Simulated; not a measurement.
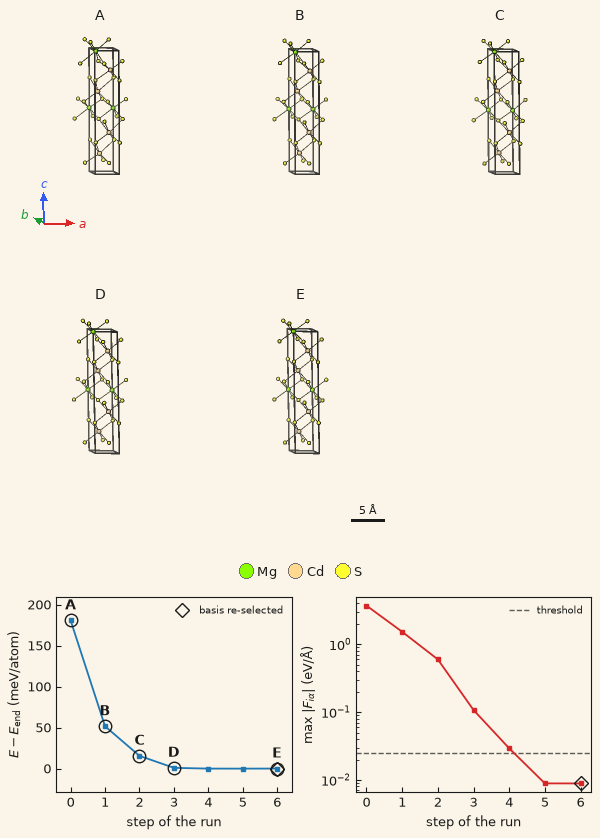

Frames of a relaxation of a crystal of MgCd$_{2}$S$_{3}$ (a generated structure, set up in P1) (coarse preliminary run), marked on the history of the run. The picture is a ball-and-stick view of the cell of the calculation, seen slightly off an axis.

The calculation used DFT PBE, scalar-relativistic, plane waves, PAW.

Input file:
```yaml
crystal:
  lattice:
    - [3.8143743118, 0.0208338045, 0.0329325645]
    - [-1.889144552, 3.3421059644, 0.0212996045]
    - [0.1614692899, 0.213812671, 18.9780531193]
  atoms:
    - { symbol: Mg, position: [1.0521082797, 0.0516346409, -0.0032170516] }
    - { symbol: Mg, position: [-0.0044105411, 0.972846529, 0.5155848854] }
    - { symbol: Cd, position: [0.3274163358, 0.5925334321, 0.1537780798] }
    - { symbol: Cd, position: [0.2801020913, 0.6727427687, 0.6548437605] }
    - { symbol: Cd, position: [0.651609607, 0.2850029595, 0.3306129584] }
    - { symbol: Cd, position: [0.7230524995, 0.338053732, 0.8375301868] }
    - { symbol: S, position: [0.0322078934, 0.0091511062, 0.2553485523] }
    - { symbol: S, position: [0.0243002312, 0.0066469827, 0.7598268859] }
    - { symbol: S, position: [0.6550263727, 0.3092032522, 0.0841804391] }
    - { symbol: S, position: [0.6224575274, 0.3625269325, 0.5786145928] }
    - { symbol: S, position: [0.3205645777, 0.6923674314, 0.4319164074] }
    - { symbol: S, position: [0.3155651253, 0.7072902329, 0.9009803032] }
basis:
  ecutwfc: 420
kpoints:
  mp_grid: { grid: [6, 6, 1] }
hamiltonian:
  xc: pbe
scf:
  occupations: { method: gaussian, width: 0.1 }
  lower_state_search: "off"
output:
  forces: true
  stress: true
  eigenvalues: true
relax:
  adjacent_minimum: "off"
  f_tol: 0.025
  max_steps: 60
  cell: { stress_tol: 0.25 }
```

Run as
```bash
dft run input.yaml --threads 1 --pin off --max-ram 2560MiB --backend cpu --events-out ev --progress --plain --runs-dir out
```

**What happens along the run?**

The atom that moves furthest relative to the cell is S12 (0.44 Å along [1 −2 1]). By element the largest moves are S 0.44 Å, Cd 0.34 Å, Mg 0.31 Å. Cell: a 3.815 → 3.827 Å (+0.3 %), b 3.839 → 3.828 Å (−0.3 %), c 18.980 → 18.754 Å (−1.2 %), α 89.4° → 90.0°, β 89.0° → 90.0°, γ 119.2° → 120.0°. Volume −1.9 %. Some distances before and after: Cd4–S8 3.221 → 2.734 Å, Mg1–S12 3.092 → 2.650 Å, Cd6–S12 2.362 → 2.740 Å, Cd5–S11 3.106 → 2.739 Å. Among the angles between lasting bonds that change: Cd6–S12–Cd6 107.8° → 88.6°, S12–Cd6–S12 107.8° → 88.6°, S7–Cd3–S9 163.7° → 179.8°. Within 0.06 Å the space group is P1 at the start and P-3m1 at the end; at a tighter tolerance it can be lower. The energy falls by 181 meV per atom in 5 accepted moves (6 points after the start). The largest force component goes from 3.7 to 0.0089 eV/Å. Pressure: 2.66 GPa at the start and 0.00 GPa at the end. The SCF was repeated once at an unchanged geometry on a basis and grid sized afresh for the cell, which shifted the energy by 0.1 meV per atom at most. Energy changes below include the shifts from bases selected anew. From step 0 to 1: S12 moves most (0.19 Å), volume −0.3 %, energy −129 meV per atom. From step 1 to 2: S9 moves most (0.20 Å), volume −0.3 %, energy −36.1 meV per atom. From step 2 to 3: S10 moves most (0.20 Å), volume −1.3 %, energy −14.7 meV per atom. From step 3 to 6: S8 moves most (0.09 Å), energy −0.9 meV per atom.

| step | E − E(0), meV/atom | largest force component, eV/Å | pressure, GPa | volume, Å³/atom | note |
| --- | --- | --- | --- | --- | --- |
| 0 | 0.00 | 3.7172 | 2.66 | 20.219 |  |
| 1 | -129.11 | 1.5299 | 0.65 | 20.160 |  |
| 2 | -165.16 | 0.5984 | -0.10 | 20.092 |  |
| 3 | -179.83 | 0.1074 | 0.05 | 19.835 |  |
| 4 | -180.74 | 0.0292 | 0.04 | 19.815 |  |
| 5 | -180.77 | 0.0089 | 0.00 | 19.827 |  |
| 6 | -180.70 | 0.0089 | 0.00 | 19.827 | same geometry, new basis |

Time and hardware: the PBE cell relaxation behind this (12 atoms in its input) took 6.4 min of wall time on one thread of Intel Xeon at 2.5 GHz (Skylake/Cascade Lake), with a peak memory of 0.65 GiB. The host was shared, and the program was a development build.
